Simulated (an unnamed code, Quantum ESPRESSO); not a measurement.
# ScSi3 (Pm-3m): what goes wrong in a phonon run

Wanted: the program's answer to mistakes in the inputs for ScSi3 (Pm-3m).

Method: DFT LDA, scalar-relativistic, plane waves, JTH PAW pseudopotentials, in Quantum ESPRESSO 7.5.

The structure was built from a prototype and need not be the compound's stable phase.

### Step 1. Starting point

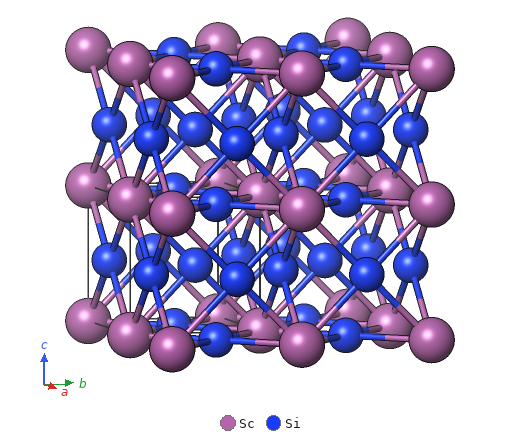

The starting structure, seen slightly off an axis (scandium purple, silicon blue). 2×2×2 cells are drawn. Some periodic images of atoms are drawn too.

### Step 2. Self-consistent run for the response

Perturbation theory inherits every error of the wavefunctions, so the threshold is set near the limit of the arithmetic. Occupations are smeared.

File scf.in:

```
&CONTROL
  calculation = 'scf'
  prefix      = 'x'
  outdir      = './tmp'
  pseudo_dir  = './pseudo'
  tprnfor     = .true.
  tstress     = .true.
/
&SYSTEM
  ibrav       = 0
  nat         = 4
  ntyp        = 2
  ecutwfc     = 40.0
  ecutrho     = 200.0
  occupations = 'smearing'
  smearing    = 'mv'
  degauss     = 0.02
/
&ELECTRONS
  conv_thr         = 1.0d-12
  mixing_beta      = 0.7
  electron_maxstep = 100
/
ATOMIC_SPECIES
 Sc     44.9559  Sc.upf
 Si     28.0850  Si.upf
CELL_PARAMETERS angstrom
     3.896765982    0.000000000    0.000000000
     0.000000000    3.896765982    0.000000000
     0.000000000    0.000000000    3.896765982
ATOMIC_POSITIONS crystal
 Sc     0.000000000   0.000000000   0.000000000
 Si     0.000000000   0.500000000   0.500000000
 Si     0.500000000   0.000000000   0.500000000
 Si     0.500000000   0.500000000   0.000000000
K_POINTS automatic
 10 10 10 0 0 0
```

Run with:

```bash
OMP_NUM_THREADS=1 mpirun -n 4 pw.x -nk 4 -in scf.in > scf.out
```

The program printed:

```text
[banners, grids, parts of the stress and lines that vanish by symmetry left out]
Program PWSCF v.7.5
     file Sc.upf: wavefunction(s)  4S 3P 0P 3D 0D renormalized
     file Si.upf: wavefunction(s)  0S 0P renormalized
[...]
kinetic-energy cutoff     =      40.0000  Ry
     charge density cutoff     =     200.0000  Ry
     scf convergence threshold =      1.0E-12
[...]
Exchange-correlation= SLA PW NOGX NOGC
                           (   1   4   0   0   0   0   0)
[...]
48 Sym. Ops., with inversion, found
[...]
number of k points=    56  Marzari-Vanderbilt smearing, width (Ry)=  0.0200
[...]
c_bands:  1 eigenvalues not converged
     c_bands:  1 eigenvalues not converged
[...]
c_bands:  3 eigenvalues not converged
     c_bands:  1 eigenvalues not converged
[...]
c_bands:  2 eigenvalues not converged
     c_bands:  3 eigenvalues not converged
[...]
End of self-consistent calculation
[...]
the Fermi energy is    11.9460 ev
!    total energy              =    -287.47753774 Ry
[...]
convergence has been achieved in  11 iterations
[...]
atom    1 type  1   force =     0.00000000    0.00000000    0.00000000
     atom    2 type  2   force =     0.00000000    0.00000000    0.00000000
     atom    3 type  2   force =     0.00000000    0.00000000    0.00000000
     atom    4 type  2   force =     0.00000000    0.00000000    0.00000000
     Total force =     0.000000     Total SCF correction =     0.000000
[...]
total   stress  (Ry/bohr**3)                   (kbar)     P=        0.16
[...]
XML data file, charge density, pseudopotentials, collected wavefunctions

   JOB DONE.
```

Elapsed: 16 s, on 4 MPI ranks of Intel Xeon Platinum 8488C (Sapphire Rapids), shared host; 62 s of CPU time.

This step gave:

| Property | Result |
| --- | --- |
| volume per atom | 14.79 Å³ |
| pressure | 0.016 GPa |
| gap on the k-mesh | 0 eV |

The cell stands at 0.016 GPa, close enough for phonons.

### Step 3. Linear response at Γ

At q = 0 one unit cell holds all displacements; symmetry groups them into irreducible representations that are solved one by one. With smeared occupations no response to a homogeneous field can be asked.

File ph.in:

```
phonons
&INPUTPH
  prefix       = 'x'
  outdir       = './tmp'
  fildyn       = 'g.dyn'
  tr2_ph       = 1.0d-18
  alpha_mix(1) = 0.4
  nmix_ph      = 8
/
0.000000000000 0.000000000000 0.000000000000
```

Run with:

```bash
OMP_NUM_THREADS=1 mpirun -n 4 ph.x -nk 4 -in ph.in > ph.out
```

The program printed:

```text
[banners, grids, parts of the stress and lines that vanish by symmetry left out]
[banner, memory and clock lines left out]
Program PHONON v.7.5

     ./tmp/x.save/

     file Sc.upf: wavefunction(s)  4S 3P 0P 3D 0D renormalized
     file Si.upf: wavefunction(s)  0S 0P renormalized

     IMPORTANT: XC functional enforced from input :
     Exchange-correlation= PW
                           (   1   4   0   0   0   0   0)
     Any further DFT definition will be discarded
     Please, verify this is what you really want

     G-vector sticks info

     Check: negative core charge=   -0.000013

     negative rho (up, down):  2.208E-02 0.000E+00
     Reading collected, re-writing distributed wavefunctions in ./tmp/

     Number and degeneracy of irreps per q-point
       N         xq(1)         xq(2)         xq(3)   N irreps
       1   0.000000000   0.000000000   0.000000000       4
        3   3   3   3

     Calculation of q =    0.0000000   0.0000000   0.0000000

     phonons

     bravais-lattice index     =            0
     lattice parameter (alat)  =       7.3638  a.u.
     unit-cell volume          =     399.3094 (a.u.)^3
     number of atoms/cell      =            4
     number of atomic types    =            2
     kinetic-energy cut-off    =      40.0000  Ry
     charge density cut-off    =     200.0000  Ry
     convergence threshold     =      1.0E-18
     beta                      =       0.4000
     number of iterations used =            8
     Exchange-correlation= PW
                           (   1   4   0   0   0   0   0)

     celldm(1)=    7.36382  celldm(2)=    0.00000  celldm(3)=    0.00000
     celldm(4)=    0.00000  celldm(5)=    0.00000  celldm(6)=    0.00000

     crystal axes: (cart. coord. in units of alat)
               a(1) = (  1.0000  0.0000  0.0000 )
               a(2) = (  0.0000  1.0000  0.0000 )
               a(3) = (  0.0000  0.0000  1.0000 )

     reciprocal axes: (cart. coord. in units 2 pi/alat)
               b(1) = (  1.0000  0.0000  0.0000 )
               b(2) = (  0.0000  1.0000  0.0000 )
               b(3) = (  0.0000  0.0000  1.0000 )

     Atoms inside the unit cell:

     Cartesian axes

     site n.  atom      mass           positions (alat units)
        1  Sc     44.9559   tau(    1) = (    0.00000    0.00000    0.00000  )
        2  Si     28.0850   tau(    2) = (    0.00000    0.50000    0.50000  )
        3  Si     28.0850   tau(    3) = (    0.50000    0.00000    0.50000  )
        4  Si     28.0850   tau(    4) = (    0.50000    0.50000    0.00000  )

     Computing dynamical matrix for
                    q = (   0.0000000   0.0000000   0.0000000 )

     49 Sym.Ops. (with q -> -q+G )

     G cutoff =  274.7114  (  19093 G-vectors)     FFT grid: ( 36, 36, 36)
     G cutoff =  219.7691  (  13613 G-vectors)  smooth grid: ( 30, 30, 30)

     number of k points=    56  Marzari-Vanderbilt smearing, width (Ry)=  0.0200
                       cart. coord. in units 2pi/alat
        k(    1) = (   0.0000000   0.0000000   0.0000000), wk =   0.0020000
        k(    2) = (   0.0000000   0.0000000   0.1000000), wk =   0.0120000
        k(    3) = (   0.0000000   0.0000000   0.2000000), wk =   0.0120000
        [... further k-points left out ...]

     PseudoPot. # 1 for Sc read from file:
     ./pseudo/Sc.upf
     Pseudo is Projector augmented-wave + core cor, Zval = 11.0
     Shape of augmentation charge: BESSEL
     Using radial grid of 1021 points,  6 beta functions with:
                l(1) =   0
                l(2) =   0
                l(3) =   1
                l(4) =   1
                l(5) =   2
                l(6) =   2
     Q(r) pseudized with 0 coefficients

     PseudoPot. # 2 for Si read from file:
     ./pseudo/Si.upf
     Pseudo is Projector augmented-wave + core cor, Zval =  4.0
     Shape of augmentation charge: BESSEL
     Using radial grid of  988 points,  4 beta functions with:
                l(1) =   0
                l(2) =   0
                l(3) =   1
                l(4) =   1
     Q(r) pseudized with 0 coefficients

     Mode symmetry, O_h (m-3m)  point group:

     Atomic displacements:
     There are    4 irreducible representations

     Representation     1      3 modes -  To be done

     Representation     2      3 modes -  To be done

     Representation     3      3 modes -  To be done

     Representation     4      3 modes -  To be done

     Alpha used in Ewald sum =   1.9000

     negative rho (up, down):  2.208E-02 0.000E+00

     Representation #   1 modes #   1   2   3

     Self-consistent Calculation
      iter #   1   av.it.:   8.1
      thresh= 1.000E-02 alpha_mix =  0.400 |ddv_scf|^2 =  2.039E-07
      iter #   2   av.it.:  20.2
      thresh= 4.516E-05 alpha_mix =  0.400 |ddv_scf|^2 =  2.534E-09
      iter #   3   av.it.:  21.4
      thresh= 5.034E-06 alpha_mix =  0.400 |ddv_scf|^2 =  8.362E-10
      iter #   4   av.it.:  22.2
      thresh= 2.892E-06 alpha_mix =  0.400 |ddv_scf|^2 =  4.848E-12
      iter #   5   av.it.:  23.2
      thresh= 2.202E-07 alpha_mix =  0.400 |ddv_scf|^2 =  4.517E-13
      iter #   6   av.it.:  23.2
      thresh= 6.721E-08 alpha_mix =  0.400 |ddv_scf|^2 =  5.831E-15
      iter #   7   av.it.:  22.6
      thresh= 7.636E-09 alpha_mix =  0.400 |ddv_scf|^2 =  1.099E-15
      iter #   8   av.it.:  22.7
      thresh= 3.315E-09 alpha_mix =  0.400 |ddv_scf|^2 =  1.265E-17
      iter #   9   av.it.:  23.4
      thresh= 3.556E-10 alpha_mix =  0.400 |ddv_scf|^2 =  9.057E-20

     End of self-consistent calculation

     Convergence has been achieved

     Representation #   2 modes #   4   5   6

     Self-consistent Calculation
      iter #   1   av.it.:   6.3
      thresh= 1.000E-02 alpha_mix =  0.400 |ddv_scf|^2 =  4.563E-08
      iter #   2   av.it.:  19.4
      thresh= 2.136E-05 alpha_mix =  0.400 |ddv_scf|^2 =  2.274E-09
      iter #   3   av.it.:  20.0
      thresh= 4.769E-06 alpha_mix =  0.400 |ddv_scf|^2 =  6.916E-10
      iter #   4   av.it.:  20.5
      thresh= 2.630E-06 alpha_mix =  0.400 |ddv_scf|^2 =  8.206E-12
      iter #   5   av.it.:  21.9
      thresh= 2.865E-07 alpha_mix =  0.400 |ddv_scf|^2 =  1.844E-13
[...]
End of self-consistent calculation

     Convergence has been achieved

     Representation #   3 modes #   7   8   9

     Self-consistent Calculation
[...]
End of self-consistent calculation

     Convergence has been achieved

     Representation #   4 modes #  10  11  12

     Self-consistent Calculation
[...]
iter #   2   av.it.:  20.7
      thresh= 9.026E-06 alpha_mix =  0.400 |ddv_scf|^2 =  2.394E-09
      iter #   3   av.it.:  21.1
      thresh= 4.892E-06 alpha_mix =  0.400 |ddv_scf|^2 =  7.644E-11
      iter #   4   av.it.:  21.0
      thresh= 8.743E-07 alpha_mix =  0.400 |ddv_scf|^2 =  3.747E-13
      iter #   5   av.it.:  20.5
      thresh= 6.121E-08 alpha_mix =  0.400 |ddv_scf|^2 =  1.281E-13
      iter #   6   av.it.:  21.7
      thresh= 3.579E-08 alpha_mix =  0.400 |ddv_scf|^2 =  4.383E-17
      iter #   7   av.it.:  21.4
      thresh= 6.620E-10 alpha_mix =  0.400 |ddv_scf|^2 =  9.997E-18
      iter #   8   av.it.:  21.7
      thresh= 3.162E-10 alpha_mix =  0.400 |ddv_scf|^2 =  8.684E-21

     End of self-consistent calculation

     Convergence has been achieved

     Number of q in the star =    1
     List of q in the star:
          1   0.000000000   0.000000000   0.000000000

     Diagonalizing the dynamical matrix

     q = (    0.000000000   0.000000000   0.000000000 )

 **************************************************************************
     freq (    1) =      -1.534838 [THz] =     -51.196669 [cm-1]
     freq (    2) =      -1.534838 [THz] =     -51.196669 [cm-1]
     freq (    3) =      -1.534838 [THz] =     -51.196669 [cm-1]
     freq (    4) =       0.088077 [THz] =       2.937924 [cm-1]
     freq (    5) =       0.088077 [THz] =       2.937924 [cm-1]
     freq (    6) =       0.088077 [THz] =       2.937924 [cm-1]
     freq (    7) =       7.659300 [THz] =     255.486744 [cm-1]
     freq (    8) =       7.659300 [THz] =     255.486744 [cm-1]
     freq (    9) =       7.659300 [THz] =     255.486744 [cm-1]
     freq (   10) =      10.035842 [THz] =     334.759640 [cm-1]
     freq (   11) =      10.035842 [THz] =     334.759640 [cm-1]
     freq (   12) =      10.035842 [THz] =     334.759640 [cm-1]
 **************************************************************************

     Mode symmetry, O_h (m-3m)  point group:

     freq (   1-   3) =        -51.2  [cm-1]   --> T_1u G_15  G_4- I
     freq (   4-   6) =          2.9  [cm-1]   --> T_1u G_15  G_4- I
     freq (   7-   9) =        255.5  [cm-1]   --> T_2u G_25  G_5-
     freq (  10-  12) =        334.8  [cm-1]   --> T_1u G_15  G_4- I
```

Elapsed: 5.1 min, on 4 MPI ranks.

This step gave:

```
largest acoustic frequency at the zone centre before the sum rule : 2.94 cm⁻¹
highest optical zone-centre mode (no LO-TO term)                  : 334.8 cm⁻¹
lowest optical zone-centre mode                                   : -51.2 cm⁻¹
```

The acoustic modes at Γ come out as far as 2.9 cm⁻¹ from zero, where they should vanish, a small numerical error. The lowest optical mode is imaginary, 51i cm⁻¹, an instability at this level and on this k mesh.

### Step 4. Ground state: a cutoff far too low

Changes to scf.in since step 2:

```diff
@@ -12,4 +12,4 @@
   ntyp        = 2
-  ecutwfc     = 40.0
-  ecutrho     = 200.0
+  ecutwfc     = 14.0
+  ecutrho     = 70.0
   occupations = 'smearing'
@@ -19,5 +19,5 @@
 &ELECTRONS
-  conv_thr         = 1.0d-12
+  conv_thr         = 1.0d-10
   mixing_beta      = 0.7
-  electron_maxstep = 100
+  electron_maxstep = 60
 /
```

Run with:

```bash
OMP_NUM_THREADS=1 mpirun -n 4 pw.x -nk 4 -in scf.in > scf.out
```

The program printed:

```text
[banners, grids, parts of the stress and lines that vanish by symmetry left out]
[banner, memory and clock lines left out]
Program PWSCF v.7.5

[...]
kinetic-energy cutoff     =      14.0000  Ry
     charge density cutoff     =      70.0000  Ry
     scf convergence threshold =      1.0E-10
[...]
Exchange-correlation= SLA PW NOGX NOGC
                           (   1   4   0   0   0   0   0)
[...]
48 Sym. Ops., with inversion, found
[...]
number of k points=    56  Marzari-Vanderbilt smearing, width (Ry)=  0.0200
[...]
End of self-consistent calculation
[...]
the Fermi energy is    11.9831 ev
!    total energy              =    -287.43858507 Ry
[...]
convergence has been achieved in  11 iterations
[...]
atom    1 type  1   force =     0.00000000    0.00000000    0.00000000
     atom    2 type  2   force =     0.00000000    0.00000000    0.00000000
     atom    3 type  2   force =     0.00000000    0.00000000    0.00000000
     atom    4 type  2   force =     0.00000000    0.00000000    0.00000000
     Total force =     0.000000     Total SCF correction =     0.000000
[...]
total   stress  (Ry/bohr**3)                   (kbar)     P=      -35.22
[...]
XML data file, charge density, pseudopotentials, collected wavefunctions
```

The job ended after 4.2 s (4 MPI ranks; 16 s of CPU time).

The run ended normally, but on settings that are not sound.

The fault: a cutoff far too low; the pressure is -3.522 GPa against 0.016 GPa in the sound run.

The basis can't describe the potentials; the cutoff belongs at or above the value recommended for the files.

(Continued in part 2 of 2.)

[Host names and launcher messages were left out of these logs when they were recorded.]

[Logs are printed without paths, hosts, clocks, repeated set-up lines and the standing remarks that a program may print on its own settings, such as how far it seeks lower states.]

[Hosts, paths, dates, database ids (printed as entryN), source tags and the programs' standing remarks are cut or masked in the printed files.]
